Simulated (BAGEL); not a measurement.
**HF/6-31G(d) (density fitting with qzvpp-jkfit, spherical functions) run of C2H5OP (SMILES [H]/P=C/OC)**

Aim: the vertical singlet–triplet gap of C2H5OP at HF/6-31G* (density fitting with qzvpp-jkfit, spherical functions), from 2 runs. 

The calculation is run with BAGEL 1.2.2.

1 further run of the same task is left out (set aside as unsound or not needed).

## (1) The molecule

C2H5OP has 9 atoms, charge 0, and is taken as a singlet. As SMILES, `[H]/P=C/OC`. The shape is that of a GFN2-xTB optimisation. This is one conformer, not always the lowest.

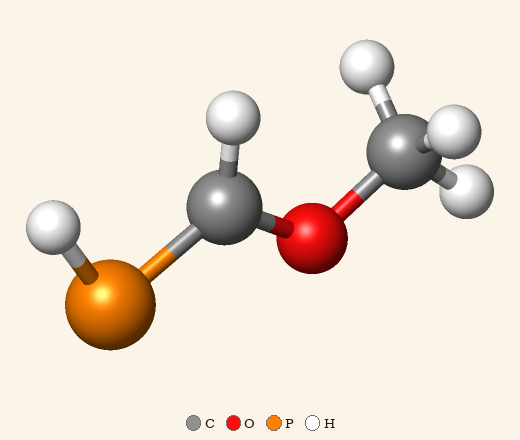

The structure, seen from a chosen angle (carbon grey, oxygen red, phosphorus orange, hydrogen white).

## (2) The energy at HF/6-31G(d) (density fitting with qzvpp-jkfit, spherical functions)

File job.json:

```json
{ "bagel" : [

{
  "title" : "molecule",
  "basis" : "6-31gs.json",
  "df_basis" : "qzvpp-jkfit",
  "angstrom" : true,
  "geometry" : [
    { "atom" : "C", "xyz" : [       0.830700,       0.776920,      -0.928910 ] },
    { "atom" : "O", "xyz" : [       0.800650,      -0.131100,       0.146010 ] },
    { "atom" : "C", "xyz" : [      -0.419950,      -0.494780,       0.589610 ] },
    { "atom" : "P", "xyz" : [      -0.555230,      -1.575810,       1.870750 ] },
    { "atom" : "H", "xyz" : [       1.880970,       0.957830,      -1.150900 ] },
    { "atom" : "H", "xyz" : [       0.346440,       1.722360,      -0.661440 ] },
    { "atom" : "H", "xyz" : [       0.337590,       0.359000,      -1.813250 ] },
    { "atom" : "H", "xyz" : [      -1.269950,      -0.053680,       0.076870 ] },
    { "atom" : "H", "xyz" : [      -1.951230,      -1.560750,       1.871260 ] }
  ]
},

{ "title" : "hf" },

{ "title" : "print", "file" : "orbitals.molden", "orbitals" : true }

]}
```

The basis set 6-31G* is read from a file made from the Basis Set Exchange's data (not shown).

Command:

```
BAGEL_NUM_THREADS=1 BAGEL job.json > job.out
```

The program printed:

```text
* using 1 threads per process

  ===============================================================
  ===============================================================

  *** Geometry ***

  { "atom" : "C", "xyz" : [      1.569795,      1.468166,     -1.755385 ] },
  { "atom" : "O", "xyz" : [      1.513009,     -0.247743,      0.275919 ] },
  { "atom" : "C", "xyz" : [     -0.793590,     -0.934999,      1.114201 ] },
  { "atom" : "P", "xyz" : [     -1.049233,     -2.977849,      3.535205 ] },
  { "atom" : "H", "xyz" : [      3.554518,      1.810036,     -2.174886 ] },
  { "atom" : "H", "xyz" : [      0.654677,      3.254789,     -1.249940 ] },
  { "atom" : "H", "xyz" : [      0.637953,      0.678412,     -3.426546 ] },
  { "atom" : "H", "xyz" : [     -2.399858,     -0.101440,      0.145263 ] },
  { "atom" : "H", "xyz" : [     -3.687290,     -2.949390,      3.536169 ] },

  Number of auxiliary basis functions:      445

  Since a DF basis is specified, we compute 2- and 3-index integrals:
    o Being stored without compression. Storage requirement is 0.017 GB

  Number of basis functions:       70
  Number of electrons      :       40

    * METHOD: MOLECULE                             0.17

  *** RHF ***

  === Nuclear Repulsion ===
   153.8546965945

      * DIIS with orbital gradients will be used.

  === RHF iteration (6-31gs.json) ===
      0       -494.05266036          0.01654758           0.04
      1       -494.13204610          0.00967727           0.04
      2       -494.16223536          0.00216167           0.04
      3       -494.16432448          0.00031528           0.04
      4       -494.16438384          0.00012286           0.04
      5       -494.16439344          0.00005071           0.04
      6       -494.16439498          0.00001814           0.04
      7       -494.16439534          0.00000490           0.04
      8       -494.16439537          0.00000205           0.04
      9       -494.16439537          0.00000108           0.04
     10       -494.16439537          0.00000031           0.04
     11       -494.16439537          0.00000017           0.04
     12       -494.16439537          0.00000004           0.04
     13       -494.16439537          0.00000001           0.04
     14       -494.16439537          0.00000000           0.04
    * SCF iteration converged.

    * Permanent dipole moment:
           (    0.395961,    -0.899380,     1.059853) a.u.

    * METHOD: HF                                   0.76

    * METHOD: PRINT                                0.01

  ===============================================================
```

It took 1.1 s on 1 thread of Arm Neoverse V2, shared host; peak memory 0.094 GiB.

## (3) The triplet

File calc.json:

```json
{ "bagel": [

{
  "title": "molecule",
  "basis": "6-31gs.json",
  "df_basis": "qzvpp-jkfit",
  "angstrom": "true",
  "geometry": [
    { "atom": "C", "xyz": [    0.830700,    0.776920,   -0.928910 ] },
    { "atom": "O", "xyz": [    0.800650,   -0.131100,    0.146010 ] },
    { "atom": "C", "xyz": [   -0.419950,   -0.494780,    0.589610 ] },
    { "atom": "P", "xyz": [   -0.555230,   -1.575810,    1.870750 ] },
    { "atom": "H", "xyz": [    1.880970,    0.957830,   -1.150900 ] },
    { "atom": "H", "xyz": [    0.346440,    1.722360,   -0.661440 ] },
    { "atom": "H", "xyz": [    0.337590,    0.359000,   -1.813250 ] },
    { "atom": "H", "xyz": [   -1.269950,   -0.053680,    0.076870 ] },
    { "atom": "H", "xyz": [   -1.951230,   -1.560750,    1.871260 ] }
  ]
},
{ "title": "uhf", "nopen": 2 },
{ "title": "print", "file": "orbitals.molden", "orbitals": "true" }

]}
```

The basis set 6-31G* is read from a file made from the Basis Set Exchange's data (not shown).

Command:

```
BAGEL_NUM_THREADS=1 BAGEL calc.json > calc.out
```

The program printed:

```text
* using 1 threads per process

  ===============================================================
  ===============================================================

  *** Geometry ***

  { "atom" : "C", "xyz" : [      1.569795,      1.468166,     -1.755385 ] },
  { "atom" : "O", "xyz" : [      1.513009,     -0.247743,      0.275919 ] },
  { "atom" : "C", "xyz" : [     -0.793590,     -0.934999,      1.114201 ] },
  { "atom" : "P", "xyz" : [     -1.049233,     -2.977849,      3.535205 ] },
  { "atom" : "H", "xyz" : [      3.554518,      1.810036,     -2.174886 ] },
  { "atom" : "H", "xyz" : [      0.654677,      3.254789,     -1.249940 ] },
  { "atom" : "H", "xyz" : [      0.637953,      0.678412,     -3.426546 ] },
  { "atom" : "H", "xyz" : [     -2.399858,     -0.101440,      0.145263 ] },
  { "atom" : "H", "xyz" : [     -3.687290,     -2.949390,      3.536169 ] },

  Number of auxiliary basis functions:      445

  Since a DF basis is specified, we compute 2- and 3-index integrals:
    o Being stored without compression. Storage requirement is 0.017 GB

  Number of basis functions:       70
  Number of electrons      :       40

    * METHOD: MOLECULE                             0.17

  *** Open-shell HF ***

  === Nuclear Repulsion ===
   153.8546965945

      * DIIS with orbital gradients will be used.

  === UHF iteration (6-31gs.json) ===
      0       -493.98575707          0.03103211           0.09
      1       -494.07227124          0.01656252           0.09
      2       -494.08941251          0.01128067           0.09
      3       -494.10004934          0.00120577           0.09
      4       -494.10081973          0.00051764           0.09
      5       -494.10096936          0.00031292           0.09
      6       -494.10108753          0.00008025           0.09
      7       -494.10109550          0.00002552           0.09
      8       -494.10109693          0.00001297           0.09
      9       -494.10109737          0.00000446           0.09
     10       -494.10109750          0.00000186           0.09
     11       -494.10109754          0.00000086           0.09
     12       -494.10109756          0.00000050           0.09
     13       -494.10109757          0.00000026           0.09
     14       -494.10109757          0.00000013           0.09
     15       -494.10109757          0.00000008           0.09
     16       -494.10109757          0.00000005           0.09
     17       -494.10109757          0.00000003           0.09
     18       -494.10109757          0.00000001           0.09
     19       -494.10109757          0.00000001           0.09
    * SCF iteration converged.

    * S^2 (UHF) is 2.0267

    * Permanent dipole moment:
           (    0.467694,    -0.710021,     0.834365) a.u.

    * METHOD: UHF                                  1.87

    * METHOD: PRINT                                0.01

  ===============================================================
```

Wall time 2.2 s (1 thread of Arm Neoverse V2, shared host); peak memory 0.094 GiB.

## (4) Outcome

Level: HF/6-31G* (density fitting with qzvpp-jkfit, spherical functions).

| quantity | value |
| --- | --- |
| singlet: total energy | -494.16440 Eh |
| singlet: dipole moment | 3.67 D |
| singlet: HOMO energy | -8.58 eV |
| singlet: LUMO energy | 2.62 eV |
| singlet: HOMO–LUMO gap | 11.20 eV |
| triplet: total energy | -494.10110 Eh |
| triplet: dipole moment | 3.03 D |
| triplet: ⟨S²⟩ | 2.027 |
| vertical energy of the triplet above the singlet | 1.722 eV |

At this shape the triplet lies 1.72 eV (166 kJ/mol) above the singlet.
